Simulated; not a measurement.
# 1T-PtTe₂, 3 layers from above and from the side

1T-PtTe₂, 3 layers; a = 4.020 Å in the plane. The atoms were relaxed with PBE with D3(BJ) dispersion.

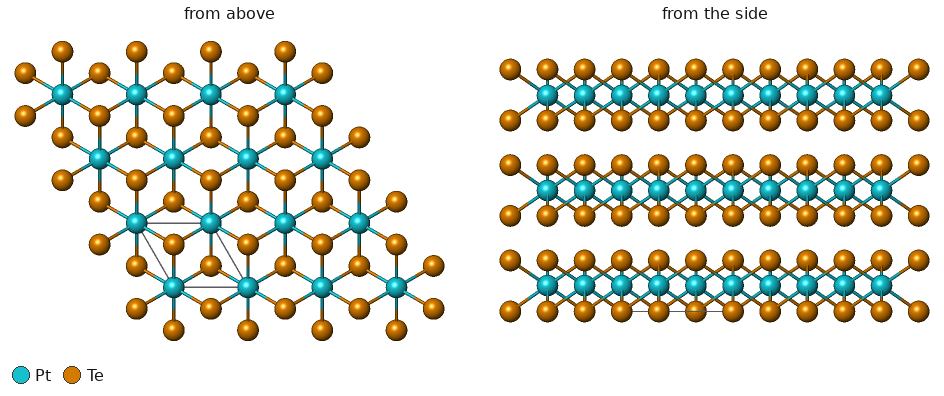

Three layers lie on one another. The gap between them, from the highest nuclei of one to the lowest of the next, measures 2.41 Å, and no bonds cross it. The closest atoms on its two sides are 3.35 Å apart. Each Pt has six Te neighbours, 2.69–2.71 Å away, at the corners of a distorted octahedron. Seen from above, the upper and lower neighbours of Pt show at different places, turned by about 60°, which tells the octahedron from a prism.

Measured cost: 51 s on 8 threads of Arm Neoverse V2, shared host (relaxation of atoms, PBE-D3(BJ), Te2Pt, 9 atoms, k-mesh 12×12×1, cutoff 420 eV).
